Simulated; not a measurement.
**GdAg2: a relaxation**

Aim: for GdAg2, find the bulk's equilibrium cell.

Method: DFT PBE+U, scalar-relativistic, plane waves, PAW.

1 further run of the same task is left out (set aside as unsound or not needed).

## 1. Starting point

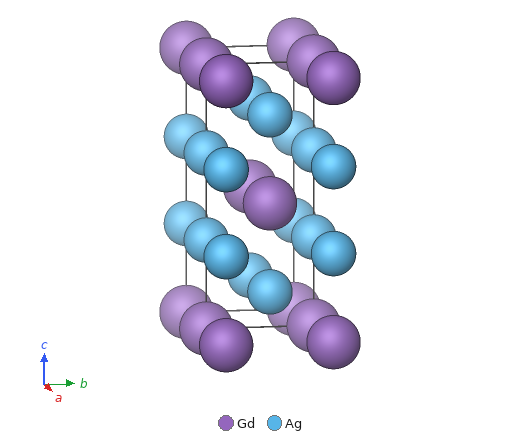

Start, viewed slightly off an axis; gadolinium purple, silver blue. 2×1×1 cells are drawn. Atoms on the faces are drawn again on the opposite ones. The cell drawn here is the conventional one.

Coordinates:

```cif
data_structure
_symmetry_space_group_name_H-M 'I4/mmm'
_symmetry_Int_Tables_number 139
_cell_length_a 3.7688
_cell_length_b 3.7688
_cell_length_c 9.2243
_cell_angle_alpha 90.000
_cell_angle_beta 90.000
_cell_angle_gamma 90.000
_cell_volume 131.02
loop_
_atom_site_label
_atom_site_type_symbol
_atom_site_symmetry_multiplicity
_atom_site_Wyckoff_symbol
_atom_site_fract_x
_atom_site_fract_y
_atom_site_fract_z
_atom_site_occupancy
Gd1 Gd 2 a 0.00000 0.00000 0.00000 1
Ag1 Ag 4 e 0.00000 0.00000 0.33530 1
```

## 2. A first look at the start

input.yaml reads:

```yaml
crystal:
  lattice:
    - [-1.8844068326, 1.8844068326, 4.6121656501]
    - [1.8844068326, -1.8844068326, 4.6121656501]
    - [1.8844068326, 1.8844068326, -4.6121656501]
  atoms:
    - { symbol: Gd, position: [0.0, 0.0, 0.0], spin: 7.0 }
    - { symbol: Ag, position: [0.3353, 0.3353, 0.0] }
    - { symbol: Ag, position: [0.6647, 0.6647, 0.0] }
basis:
  ecutwfc: 420
kpoints:
  mp_grid: { grid: [6, 6, 6] }
hamiltonian:
  xc: pbe
  hubbard: { sites: [{ species: Gd, l: f, u_eff: 6.0 }] }
scf:
  occupations: { method: gaussian, width: 0.1 }
output:
  forces: true
  stress: true
  eigenvalues: true
  hubbard: { sites: [{ species: Gd, l: f }] }
  populations: true
magnetization:
  spin_polarized: true
```

The run is started by

```console
> dft run input.yaml --threads 8 --pin off --max-ram 14336MiB --backend cpu --events-out ev --progress --plain --runs-dir out
```

Output, cut to the lines that bear on the results:

```text
[...]
SCF converged after 11 iterations
Magnetization: 7.2446 μB (31.6223 up, 24.3777 down)
Absolute magnetization: 7.3072 μB (∫|ρ↑−ρ↓|, with the PAW one-centre terms)
Spin contamination: 0.0117 ħ² per cell (⟨S²⟩ above its minimum at these occupations)
Per-site moments (μB) at R_I (Å): [(7.098177721266648, 1.2653796896358236), (-0.006438666221780286, 1.2533790762429253), (-0.006438666221780667, 1.2533790762429253)]
Free energy (F): -24514.048042 eV
[...]
E sigma→0 (E₀):  -24514.044398 eV
Entropy (-TS):   -0.007288 eV (-2.429 meV/atom)
Fermi energy:    15.385547 eV
[...]
--- Forces (eV/Å), atoms counted from 1 ---
  atom   1  Gd    -0.00000000    -0.00000000     0.00000000
  atom   2  Ag     0.00000000     0.00000000    -0.32204447
  atom   3  Ag    -0.00000000     0.00000000     0.32204447
[...]
--- Stress (GPa, compression-positive) ---
        2.596452       0.000000       0.000000
        0.000000       2.596452       0.000000
        0.000000       0.000000       1.778350
  P = ⅓ Tr σ = 2.3238 GPa (23.238 kbar)
--- Band table (eV; the first three rows and the last of 60) ---
[...]
Occupation matrices written to <dir>
--- Löwdin populations: 3 sites ---
  site symbol       q [e]    m [muB]
     0     Gd     18.2721     7.2718
     1     Ag     18.7132    -0.0288
     2     Ag     18.7132    -0.0288
  spilling = 0.005384 (of n_electrons = 56.000000)
--- Occupation matrices: 1 shell (run DFT+U table (all-electron-ortho-atomic); ε = 3.18e-4) ---
  Gd0 f_4F: site group D4h (4/mmm)
  Gd0 f_4F up     Tr n = 6.9978  λ = 0.999 1.000 1.000 1.000 1.000 1.000 1.000  [7× z3 0.14 Eu(0.57)]
  Gd0 f_4F dn     Tr n = 0.0159  λ = 0.002 0.002 0.002 0.002 0.002 0.003 0.003  [3× z(x2-y2) 0.33 Eu(0.67) | z3 1.00 A2u(1.00) | xyz 1.00 B1u(1.00) | 2× x(x2-3y2) 0.31 Eu(1.00)]
  Tr n, λ and their labels are of the run-group-symmetrised matrices; stabiliser: 16 of 32 elements of G0×{1,Θ} (closed), max defect 2.8e-15 at τ = 6.7e-5
```

It took 4.2 s on 8 threads of Arm Neoverse N1, shared host; peak memory 0.6 GiB.

Per atom:

| atom | moment in the atom's sphere (μB) | Löwdin electrons |
| --- | --- | --- |
| Gd1 | 7.10 | 18.27 |
| Ag2 | -0.01 | 18.71 |
| Ag3 | -0.01 | 18.71 |

The Löwdin counts miss 0.30 of the 56 electrons, which the atomic orbitals do not span, so they are no charges.

From the probe: pressure 2.3 GPa, largest force 0.32 eV/Å, gap on this mesh none (metal). By this gap the next run takes a mesh of 16×16×16.

## 3. The relaxation

input.yaml reads:

```yaml
crystal:
  lattice:
    - [-1.8844068326, 1.8844068326, 4.6121656501]
    - [1.8844068326, -1.8844068326, 4.6121656501]
    - [1.8844068326, 1.8844068326, -4.6121656501]
  atoms:
    - { symbol: Gd, position: [0.0, 0.0, 0.0], spin: 7.81 }
    - { symbol: Ag, position: [0.3353, 0.3353, 0.0] }
    - { symbol: Ag, position: [0.6647, 0.6647, 0.0] }
basis:
  ecutwfc: 420
kpoints:
  mp_grid: { grid: [16, 16, 16] }
hamiltonian:
  xc: pbe
  hubbard: { sites: [{ species: Gd, l: f, u_eff: 6.0 }] }
scf:
  occupations: { method: gaussian, width: 0.1 }
  lower_state_search: "off"
output:
  forces: true
  stress: true
  eigenvalues: true
  populations: true
magnetization:
  spin_polarized: true
relax:
  adjacent_minimum: "off"
  f_tol: 0.005
  max_steps: 80
  cell: { stress_tol: 0.05 }
checkpoint:
  read: start.run
  write: ck
  compress: false
  write_wavefunctions: false
  write_every: 100000
```

The run is started by

```console
> dft run input.yaml --threads 8 --pin off --max-ram 14336MiB --backend cpu --events-out ev --progress --plain --runs-dir out
```

Output:

```text
Warning: checkpoint.read: spin seed differs: saved bffee7f78164…, current e0869745fb34…; the loaded state replaces the seed-built initial guess (but the starting_ns of a DFT+U solve that opens without the state's occupation matrices), so the run may converge into the producing seed's basin, or, where the symmetry group that follows from this deck's starting moments and starting_ns does not hold the saved magnetisation, lose that magnetisation at its first build. Where atoms have moved since the state was saved, this difference can also decide whether moments are moved with them. A self-consistent run of this deck without the state starts from its starting moments and, under a DFT+U term, its starting_ns
Warning: RAYON_NUM_THREADS=8 ignored (pool sized by the plan → 8); use --threads N
Gd: projections on atomic orbitals take those of the free atom [Kr 4d10] 4f7 5s2 5p6 5d1 6s2, of charge +0.00 (hamiltonian.pseudopotentials.projection_atoms); the dataset's partial waves leave at most 2.5e-4 of an orbital's norm unspanned inside its sphere
Ag: projections on atomic orbitals take those of the free atom [Ar 3d10] 4s2 4p6 4d10 5s1, of charge +0.00 (hamiltonian.pseudopotentials.projection_atoms); the dataset's partial waves leave at most 1.2e-5 of an orbital's norm unspanned inside its sphere
Engine: dft, aarch64-unknown-linux-gnu
Pseudopotentials: kind: paw
Pseudopotential: Gd, paw, valence charge 18, recommended cutoff 420 eV (normal), Gd.paw
Pseudopotential: Ag, paw, valence charge 19, recommended cutoff 420 eV (normal), Ag.paw
Functional definition: PBE
  parameter kappa = 0.804
  parameter beta = 0.06672455060314922
  exchange = pbe_x(kappa = kappa, mu = beta*pi^2/3)
  correlation = pbe_c(beta = beta)
Crystal: 3 atoms, lattice volume = 65.511 Å³
Basis set: ecut = 420 eV, 1267 PW (Γ), exchange–correlation on 72×72×72 points (8 copies of the dense FFT grid, shifted against one another)
Bands: 39, of which v1, the nominal top of the filled ones, is band 28 counted from 1 (27 counted from 0)
Symmetry: 16 space group operations
Space group: I4/mmm (ITA 139), of the structure as read, at distance tolerance 4.0e-5 Å
Magnetic group: BNS 139.531 (UNI 1191), of the structure as read, at distance tolerance 4.0e-5 Å
k-points: 349 of 4096
Non-local potential: Gd, projectors of the file, l = 0: 3, l = 1: 2, l = 2: 2, l = 3: 3
Non-local potential: Ag, projectors of the file, l = 0: 3, l = 1: 2, l = 2: 2, l = 3: 1
PAW form: soft (Blöchl's): semilocal exchange-correlation on the pseudo side does not see the compensation charge
PAW one-centre angular grid: Gd, 590 points (default); XC on 64 Gauss nodes
PAW one-centre angular grid: Ag, 590 points (default); XC on 64 Gauss nodes
Initial density: read from a saved state, or passed on in memory by an earlier SCF of this step, an earlier step, the calling program or the single point that the run made first
Stability of the state it starts from, as read at its close in the collinear treatment: not read negative (Ritz values of 1 − χ₀K, real part plus size of imaginary part, from 0.97 to 1.2, by its mixing steps under the symmetry group of the SCF that read it); its run was given moments
Starting moments: Σ|m| = 7.81 μB on 1 of 3 sites; this step starts from the density that it was given
Initial wavefunctions: pseudopotential atomic-orbital guess
Functional: x = pbe(κ = 0.804, μ = 0.2195149727645171), c = pbe(β = 0.06672455060314922)
iter 1 solved again at ethr=2.80e-7 eV; its pass at ethr=3.10e-3 eV (dr2=1.57e-4 eV) is discarded
SCF iter   1: F=—  HF=-24514.046477 eV  |F-HF|=—  |Δ(HF+E_count)|=         —  Δρ=4.46e-4 (↑1.75e-4 ↓4.46e-4)  dr2=1.53e-4  dr2_m=3.97e-5  M=7.242 μB ∫|m|=7.299 μB  β_m=0.30  ethr=2.80e-7  ⟨swp⟩=3.0  Hψ=170404  notcnv=0
preconditioner: auto → Kerker (q_TF=auto, 2.658 Å⁻¹)  [metal: Δε(μ)=0.001 eV  Ē_g=11.620 eV  σ=0.100 eV  W_gap=0.00  n_scr=22 (ndim 8)  ℏωp=28.3 eV  f_vac=0.000  D(μ)=1.33/eV (n_scr^D=10)]
spin=Collinear: Kerker preconditioning applied to the charge; magnetization (m = ρ↑ − ρ↓) channel mixes plain (no charge-response kernel on spin).
SCF iter   2: F=—  HF=-24514.046524 eV  |F-HF|=—  |Δ(HF+E_count)|=   4.73e-5  Δρ=3.29e-4 (↑1.42e-4 ↓3.29e-4)  dr2=8.22e-5  dr2_m=2.35e-5  M=7.242 μB ∫|m|=7.298 μB  β_m=0.65  ethr=2.73e-7  ⟨swp⟩=1.4  Hψ=27486  notcnv=0
SCF iter   3: F=—  HF=-24514.046599 eV  |F-HF|=—  |Δ(HF+E_count)|=   7.49e-5  Δρ=6.19e-5 (↑4.02e-5 ↓6.19e-5)  dr2=7.35e-6  dr2_m=7.22e-7  M=7.243 μB ∫|m|=7.297 μB  β_m=0.71  ethr=1.47e-7  ⟨swp⟩=2.0  Hψ=40816  notcnv=0
SCF iter   4: F=—  HF=-24514.046601 eV  |F-HF|=—  |Δ(HF+E_count)|=   2.63e-6  Δρ=1.69e-5 (↑1.64e-5 ↓1.69e-5)  dr2=8.27e-7  dr2_m=3.63e-8  M=7.243 μB ∫|m|=7.297 μB  β_m=0.82  ethr=1.31e-8  ⟨swp⟩=2.0  Hψ=40916  notcnv=0
SCF iter   5: F=—  HF=-24514.046601 eV  |F-HF|=—  |Δ(HF+E_count)|=   5.51e-8  Δρ=6.87e-6 (↑6.87e-6 ↓5.65e-6)  dr2=1.18e-7  dr2_m=8.19e-9  M=7.243 μB ∫|m|=7.298 μB  β_m=0.75  ethr=1.48e-9  ⟨swp⟩=2.0  Hψ=39295  notcnv=0
SCF iter   6: F=-24514.046601 eV  HF=-24514.046601 eV  |F-HF|=6.80e-10  |Δ(HF+E_count)|=   3.49e-8  Δρ=3.05e-6 (↑3.05e-6 ↓2.86e-6)  dr2=1.68e-8  dr2_m=2.05e-9  M=7.243 μB ∫|m|=7.298 μB  ethr=1.79e-10  ⟨swp⟩=4.8  Hψ=98910  notcnv=0
SCF 1 converged in 6 iterations: F = -24514.046601 eV  dr2 = 1.68e-8
relax step   1: F+E_penalty+E_count = -24514.04660136 eV  Δ(F+E_penalty+E_count) = +0.000e0 eV  max|allowed force component| = 3.143e-1 eV/Å  Δτ_max = 0.0000 Å  P = +2.209 GPa  Ω = 65.511 Å³  (6 SCF iters, dr2 threshold 1.00e-7 eV, accepted)
[... 20 lines left out ...]
relax step   2: F+E_penalty+E_count = -24514.06057916 eV  Δ(F+E_penalty+E_count) = -1.398e-2 eV  max|allowed force component| = 7.372e-2 eV/Å  Δτ_max = 0.0605 Å  P = -1.672 GPa  Ω = 68.891 Å³  energy of the carried Pulay correction = -1.050e-3 eV  (10 SCF iters, dr2 threshold 3.00e-7 eV, accepted)
[... 17 lines left out ...]
relax step   3: F+E_penalty+E_count = -24514.07360484 eV  Δ(F+E_penalty+E_count) = -1.303e-2 eV  max|allowed force component| = 5.349e-3 eV/Å  Δτ_max = 0.0060 Å  P = -0.180 GPa  Ω = 67.314 Å³  energy of the carried Pulay correction = -5.665e-4 eV  (9 SCF iters, dr2 threshold 3.00e-7 eV, accepted)
[... 12 lines left out ...]
relax step   4: F+E_penalty+E_count = -24514.07448072 eV  Δ(F+E_penalty+E_count) = -8.759e-4 eV  max|allowed force component| = 1.146e-2 eV/Å  Δτ_max = 0.0039 Å  P = +0.071 GPa  Ω = 67.034 Å³  energy of the carried Pulay correction = -4.795e-4 eV  (6 SCF iters, dr2 threshold 3.00e-7 eV, accepted)
[... 10 lines left out ...]
relax step   5: F+E_penalty+E_count = -24514.07466326 eV  Δ(F+E_penalty+E_count) = -1.825e-4 eV  max|allowed force component| = 1.440e-3 eV/Å  Δτ_max = 0.0057 Å  P = -0.020 GPa  Ω = 67.081 Å³  energy of the carried Pulay correction = -4.942e-4 eV  (5 SCF iters, dr2 threshold 9.54e-8 eV, accepted)
[... 13 lines left out ...]
relax step   6: F+E_penalty+E_count = -24514.07516506 eV  Δ(F+E_penalty+E_count) = -5.018e-4 eV  max|allowed force component| = 1.426e-3 eV/Å  Δτ_max = 0.0000 Å  P = -0.019 GPa  Ω = 67.081 Å³  stress off target by 3.26e-2 GPa  SCF on the basis re-selected at this cell (its energy is not comparable with the rows above)  (7 SCF iters)
basis re-selected at this cell: Δ(F+E_penalty+E_count) = -5.018e-4 eV, ΔP = +0.000 GPa vs the last step (what re-selecting the basis moved, of the pressure what is left beyond the Pulay correction that the steps carried, after the strain that the cell walked since its last selection, with what the two solves' SCF thresholds leave and, on support functions, any second-order correction that the steps lacked; it is no measure of the basis error at this ecutwfc). The dense FFT grid was sized anew with the basis: this SCF ran on 40×40×40 points, the steps before it on 36×36×36, so part of this shift can come from that change (see relax.cell in the input reference). This SCF's stress stands 3.26e-2 GPa from its target on what of the cell is left free (relax.cell.stress_tol is 5.00e-2 GPa) and its largest allowed force component is 1.43e-3 eV/Å (relax.f_tol is 5.00e-3 eV/Å): within both
SCF converged after 7 iterations
Magnetization: 7.2724 μB (31.6362 up, 24.3638 down)
Absolute magnetization: 7.3259 μB (∫|ρ↑−ρ↓|, with the PAW one-centre terms)
Spin contamination: 0.0121 ħ² per cell (⟨S²⟩ above its minimum at these occupations)
Per-site moments (μB) at R_I (Å): [(7.109501520999719, 1.2730352661793296), (-0.004196935221573689, 1.2583232367702122), (-0.004196935221572973, 1.2583232367702122)]
Free energy (F): -24514.075165 eV
Harris-Foulkes:  -24514.075165 eV  (|F-HF|=0.00e0)
Internal energy: -24514.068100 eV  (E = F + TS)
E sigma→0 (E₀):  -24514.071632 eV
Entropy (-TS):   -0.007065 eV (-2.355 meV/atom)
Fermi energy:    15.021076 eV
--- Per-component energies (eV) ---
  E_band       = -584.711287
  E_kinetic    = 1458.138652
  E_local      = -6895.142824  (includes V_loc(G=0)·N_el)
  E_nonlocal   = 441.748531
  E_hartree    = 3038.732870
  E_xc         = -604.635820
  E_vxc        = -724.738951  (∫ρ·V_xc dr)
  E_hubbard    = 0.050682  (on-site DFT+U / exact-exchange correction)
  E_vhub       = -20.936504  (the Hubbard potential's part of the band-sum identity)
  E_paw        = -14249.132450  (= ΣΔE_a)
  E_vpaw       = -921.246496  (= ΣTr[D̂ρ^β])
  E_aug_tail   = 0.000613  (compensation charges beyond the density's cutoff)
  E_ewald      = -7703.828354
  E_smearing   = -0.007065  (= −TS)
  E_closure    = 0.000000  (closes the sum)
  Σ components = -24514.075165   (vs F -24514.075165, Δ=0.00e0)
--- Forces (eV/Å), atoms counted from 1 ---
  atom   1  Gd    -0.00000000     0.00000000     0.00000000
  atom   2  Ag     0.00000000    -0.00000000    -0.00142630
  atom   3  Ag    -0.00000000    -0.00000000     0.00142630
  max |Σ_I F_I| component: 5.20e-17 eV/Å
--- Stress (GPa, compression-positive) ---
       -0.012784       0.000000       0.000000
        0.000000      -0.012784       0.000000
        0.000000      -0.000000      -0.032612
  P = ⅓ Tr σ = -0.0194 GPa (-0.194 kbar)
--- Band table (eV; the first three rows and the last of 698) ---
  k-point 0 ↑: bands = ["-77.3364", "-77.3312", "-40.8236", "-40.7983", "-40.7947", "-40.7947", "-40.7666", "-40.7666", "-30.7734", "-8.1399", "-8.0159", "-8.0159", "6.4679", "6.4937", "6.4959", "6.4959", "6.5179", "6.5335", "6.5335", "8.3655", "9.6351", "9.9094", "10.0654", "10.1629", "10.3273", "10.3273", "10.3791", "10.5192", "10.5192", "11.0776", "13.7108", "15.2391", "16.4111", "16.4111", "17.2938", "18.6597", "22.3288", "23.7759", "23.7759"]
[... 3 lines left out ...]
Occupation matrices written to <dir>
--- Relaxed structure (5 steps of the walk, 5 accepted, 1 SCFs on fresh bases) ---
  F+E_penalty+E_count = -24514.07516506 eV   max|allowed force component| = 1.426e-3 eV/Å   (the final SCF, on the basis selected at the relaxed cell)
  cell:  # Å, volume = 67.0810 Å³
    - [-1.8890197401869144, 1.8890197401869144, 4.699661704710009]
    - [1.8890197401869144, -1.8890197401869144, 4.699661704710009]
    - [1.8890197401869144, 1.8890197401869144, -4.699661704710009]
  atoms:
    - { symbol: Gd, position: [1.8805953727390464e-19, 1.8805953727390445e-19, -2.0014854236940303e-34] }
    - { symbol: Ag, position: [0.3283370478279043, 0.3283370478279043, 9.249645618538391e-35] }
    - { symbol: Ag, position: [0.6716629521720958, 0.6716629521720958, 7.484532621210091e-35] }
--- Löwdin populations: 3 sites ---
  site symbol       q [e]    m [muB]
     0     Gd     18.2291     7.2946
     1     Ag     18.7274    -0.0245
     2     Ag     18.7274    -0.0245
  spilling = 0.005647 (of n_electrons = 56.000000)
```

It took 2.7 min on 8 threads of Arm Neoverse N1, shared host; peak memory 2 GiB.

The steps of the relaxation:

```csv
step,E - E(step 1) (eV/cell),largest force component (eV/Å),pressure (GPa),volume (Å³)
1,0.0000,0.3143,2.21,65.51
2,-0.0140,0.0737,-1.67,68.89
3,-0.0270,0.0053,-0.18,67.31
4,-0.0279,0.0115,0.07,67.03
5,-0.0281,0.0014,-0.02,67.08
6,-0.0286,0.0014,-0.02,67.08
```

Step 1 is the start. Step 6 repeats the geometry before it on a plane-wave basis chosen anew for that cell, so its energy need not be comparable with the rows above.

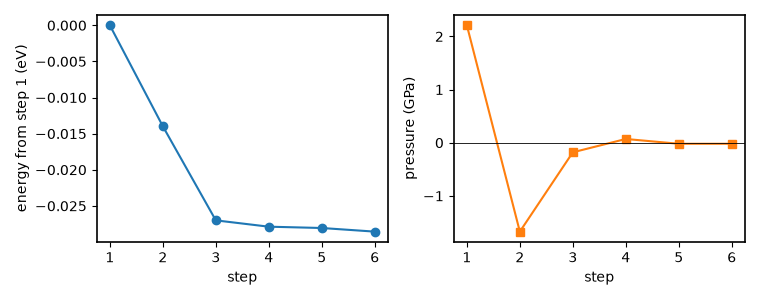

Energy and pressure along the relaxation.

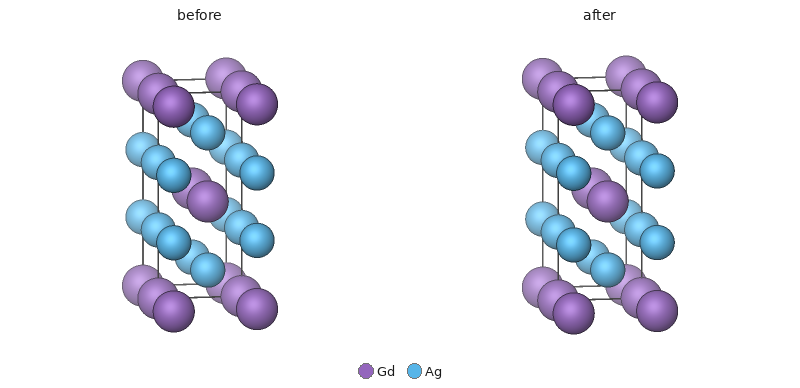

The structure before (left) and after (right) the relaxation, drawn at the same scale.

Lengths and angles in the start's conventional setting:

|  | before | after | change |
| --- | --- | --- | --- |
| a (Å) | 3.769 | 3.778 | +0.2 % |
| b (Å) | 3.769 | 3.778 | +0.2 % |
| c (Å) | 9.224 | 9.399 | +1.9 % |
| volume (Å³/atom) | 21.84 | 22.36 | +2.4 % |
| shortest distance (Å) | 3.038 | 3.050 | +0.4 % |
| space group (0.01 Å) | I4/mmm | I4/mmm | same |

The run keeps the 16 symmetry operations of the start, so it could not have lowered the symmetry.

start.run is the saved state of the run that this one goes on from.

Site by site:

| atom | moment in the atom's sphere (μB) | Löwdin electrons |
| --- | --- | --- |
| Gd1 | 7.11 | 18.23 |
| Ag2 | 0.00 | 18.73 |
| Ag3 | 0.00 | 18.73 |

The Löwdin counts miss 0.32 of the 56 electrons, which the atomic orbitals do not span, so they are no charges.

## 4. Results

| quantity | value |
| --- | --- |
| bulk: relaxed cell (conventional) | a = 3.778 Å, b = 3.778 Å, c = 9.399 Å, α = 90.00°, β = 90.00°, γ = 90.00° |
| bulk: space group (0.01 Å) | I4/mmm (No. 139) |
| bulk: volume | 22.36 Å³/atom |
| bulk: total moment | 7.27 μB/cell |

What this shows: The bulk's relaxed volume is 2.4 % larger than at the start. The magnetic state reached may not be the lowest one. The runs treat Gd without spin-orbit coupling.
